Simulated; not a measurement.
## CdF2 monolayer (1T): heat capacity C_V against temperature, fitted and tested on a withheld row

System: CdF2 monolayer (1T), 1 Cd and 2 F in the cell. Cell as run: a = 3.553, b = 3.553, c = 27.600 Å, angles 90.0, 90.0, 120.0°, 3 atoms. From the study “CdF2 monolayer (1T): phonons and vibrational spectra”.

Method: DFT PBE, scalar-relativistic, plane waves, PAW. Settings shared by all rows: cutoff 420 eV, 12×12×1 k-mesh, 6×6×1 q-mesh, fixed occupations. Values taken over the cell's volume include its vacuum. The program's warnings: phonon interpolation lacks quadrupole term and symmetry narrowed by fft grid. Without the field, the optical modes at Γ span 228 to 304 cm⁻¹. In a sheet or slab the interpolated bending branch near Γ is rough, since the rotational sum rule isn't imposed. The starting cell was built on a prototype and not taken from a measurement. These are harmonic frequencies at zero temperature: anharmonic shifts, linewidths and thermal expansion are left out.

Harmonic thermodynamic functions per atom, from the density of states. Interpolated from a 6×6×1 q mesh.

Results; the value marked ? is withheld:

```
temperature (K)  heat capacity C_V (J/mol-atom/K)
              0                              0.00
            100                             12.87
            200                             20.21
            300                             22.60
            400                                 ?
            500                             24.04
            600                             24.30
            700                             24.47
            800                             24.57
            900                             24.65
           1000                             24.70
```

Q: What heat capacity C_V should the row at temperature = 400 K hold? Fit a suitable law to the other rows.

**Law.** At high temperature the harmonic heat capacity approaches 3R as C_V = 3R (1 − Θ²/20T² + b/T⁴), a parabola in 1/T², with Θ the second-moment Debye temperature. Only rows above 0.85 × 3R are used. In symbols, C_V = c0 + c1 w + c2 w², w = 10⁴/T², with heat capacity C_V in J/mol-atom/K.

**Fit.** Least squares on 7 rows gives c0 = 24.9283, c1 = -22.9861 and c2 = 18.2895.

```
temperature (K)         w  computed     fit  computed − fit
            300   0.11111     22.60  22.600           0.000
            500      0.04     24.04  24.038           0.002
            600  0.027778     24.30  24.304          -0.004
            700  0.020408     24.47  24.467           0.003
            800  0.015625     24.57  24.574          -0.004
            900  0.012346     24.65  24.647           0.003
           1000      0.01     24.70  24.700           0.000
```

The intercept, 24.93, stands against 3R = 24.94 J/(mol K). From the linear term, Θ = √(−20 × 10⁴ c1 / c0) = 429 K.

**Prediction.** At temperature = 400 K, w = 0.0625, so the law predicts 23.563 J/mol-atom/K. The computed value is 23.56 J/mol-atom/K, within one unit of its last digit of the prediction. The row lies between fitted rows, so this is an interpolation. The miss is of the size of the rounding of the printed values.

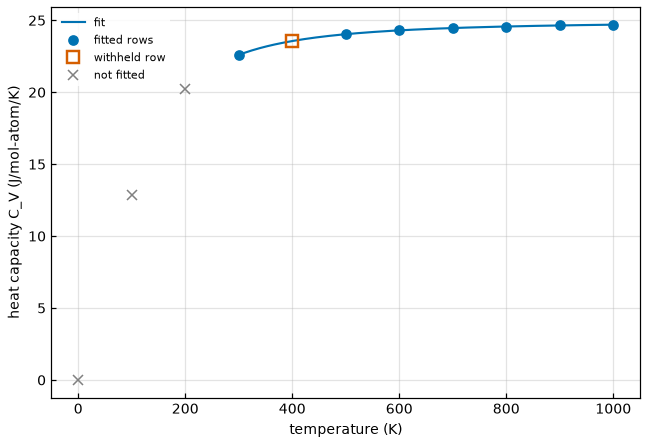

The rows, the fitted law and the withheld row.

Measured cost: 5.8 min on 8 threads of Arm Neoverse V1, shared host (DFPT phonons, PBE, CdF2, 3 atoms, k-mesh 12×12×1, cutoff 420 eV, q-mesh 6×6×1).

[Logs are printed without paths, hosts, clocks, repeated set-up lines and the standing remarks that a program may print on its own settings, such as how far it seeks lower states.]

[Hosts, paths, dates, database ids (printed as entryN), source tags and the programs' standing remarks are cut or masked in the printed files.]
